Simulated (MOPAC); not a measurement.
# OF (Oxygen monofluoride) at AM1

Aim: the vertical ionisation energy of OF (Oxygen monofluoride) at AM1, from 2 runs. 

The calculation is run with MOPAC 23.2.5.

13 further runs of the same task are left out: 13 set aside as unsound or not needed.

### Step 1. The system as given

OF has 2 atoms, charge 0, and is taken as a doublet. As SMILES, `[O]F`. The shape was relaxed beforehand at AM1.

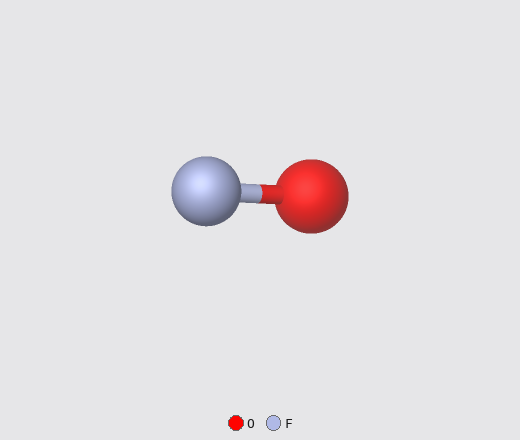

Viewed from a chosen angle; oxygen red, fluorine light blue.

### Step 2. The harmonic vibrations at AM1

Contents of run.mop:

```
AM1 FORCE CHARGE=0 THERMO(298,398,100) THREADS=1 AUX(PRECISION=6)
job FO
[O]F
O     -0.007141 +1    -0.003259 +1     0.009631 +1
F     -0.002946 +1    -0.001061 +1     1.260108 +1
```

Command:

```sh
$ mopac run.mop
```

run.out:

```text
MOPAC v23.2.5
AM1 CALCULATION RESULTS
[...]
           Empirical Formula: O F  =     2 atoms
      MOLECULAR POINT GROUP   :   C*v
[...]
 DIPOLE           X         Y         Z       TOTAL
 POINT-CHG.     0.490     0.000     0.000     0.490
 HYBRID         0.116     0.000    -0.000     0.116
 SUM            0.606     0.000    -0.000     0.606
          GRADIENT NORM =   0.00143
[...]
          ZERO POINT ENERGY       1.627 KCAL/MOL
[...]
 FREQUENCY          1137.94         O 1 -- F 2        +100.0% (100.0%)    100.0%
[...]
   TEMP. (K)   PARTITION FUNCTION   H.O.F.    ENTHALPY  HEAT CAPACITY ENTROPY
                                   KCAL/MOL   CAL/MOLE    CAL/K/MOL  CAL/K/MOL
 298.00  VIB.     0.1004D+01                    13.4305     0.2486     0.0533
         ROT.     0.1669D+03                   592.1869     1.9872    12.1561
         INT.     0.1676D+03                   605.6174     2.2358    12.2093
         TRA.     0.2002D+27                  1480.4672     4.9680    36.5862
         TOT.                       21.602    2086.0845     7.2038    48.7956
 298.00  VIB.     0.1004D+01                    13.4305     0.2486     0.0533
         ROT.     0.1669D+03                   592.1869     1.9872    12.1561
[...]
           FORCE CONSTANT IN CARTESIAN COORDINATES (Millidynes/A)
    ATOM   CHEMICAL       X               Y               Z
   NUMBER   SYMBOL  FORCE CONSTANT  FORCE CONSTANT  FORCE CONSTANT
      1       O        6.626231        0.002316        0.002316
      2       F        6.626231        0.002316        0.002316
[...]
 * JOB ENDED NORMALLY *
[...]
```

It took 0.04 s on 1 thread of AMD EPYC 9R45 (Zen 5), shared host.

### Step 3. The singlet cation: the energy at AM1

Contents of fo.mop:

```
CHARGE=1 1SCF DISP SINGLET AM1 AUX(PRECISION=6) T=10M THREADS=1
energy of FO

O     -0.007141 +1    -0.003259 +1     0.009631 +1
F     -0.002946 +1    -0.001061 +1     1.260108 +1
```

Command:

```sh
$ mopac fo.mop
```

fo.out:

```text
MOPAC v23.2.5
AM1 CALCULATION RESULTS
[...]
           Empirical Formula: O F  =     2 atoms
      MOLECULAR POINT GROUP   :   C*v
[...]
     SCF FIELD WAS ACHIEVED
[...]
                              SUM =        336.07377 KCAL/MOL = FINAL HEAT OF FORMATION
          TOTAL ENERGY            =       -787.21844 EV
          ELECTRONIC ENERGY       =      -1194.09866 EV
          CORE-CORE REPULSION     =        406.88022 EV
          COSMO AREA              =         50.46 SQUARE ANGSTROMS
          COSMO VOLUME            =         32.45 CUBIC ANGSTROMS
          IONIZATION POTENTIAL    =         23.531513 EV
          HOMO LUMO ENERGIES (EV) =        -23.532-13.522
          NO. OF FILLED LEVELS    =          6
          MOLECULAR WEIGHT        =         34.9978         POINT GROUP:  C*v
[...]
                             CARTESIAN COORDINATES
   1    O       -0.007141000    -0.003259000     0.009631000
   2    F       -0.002946000    -0.001061000     1.260108000
           Empirical Formula: O F  =     2 atoms
      MOLECULAR POINT GROUP   :   C*v
[...]
              NET ATOMIC CHARGES AND DIPOLE CONTRIBUTIONS
  ATOM NO.   TYPE          CHARGE      No. of ELECS.   s-Pop       p-Pop
    1          O           0.531766        5.4682     1.96961     3.49863
    2          F           0.468234        6.5318     1.96617     4.56559
 DIPOLE           X         Y         Z       TOTAL
 POINT-CHG.    -0.002    -0.001    -0.448     0.448
 HYBRID         0.000     0.000     0.100     0.100
 SUM           -0.001    -0.001    -0.348     0.348
[...]
 * JOB ENDED NORMALLY *
[...]
```

Wall time 0.04 s (1 thread of AMD EPYC 9R45 (Zen 5), shared host).

### Step 4. What came out

At AM1:

```
                                          quantity           value
                     run 2, AM1: heat of formation   21.6 kcal/mol
                   run 2, AM1: harmonic wavenumber       1138 cm⁻¹
                     run 2, AM1: zero-point energy      6.8 kJ/mol
                      singlet cation: total energy    -28.92974 Eh
                       singlet cation: HOMO energy       -23.53 eV
                       singlet cation: LUMO energy       -13.52 eV
                     singlet cation: HOMO–LUMO gap        10.01 eV
                 singlet cation: heat of formation  336.1 kcal/mol
vertical ionisation energy (to the singlet cation)       13.637 eV
```

Removing an electron at fixed nuclei costs 13.64 eV (314 kcal/mol). Only the singlet of the ionised species was computed; a triplet could lie lower. The one mode (run 2, AM1) is real, so the shape is a minimum at this level.
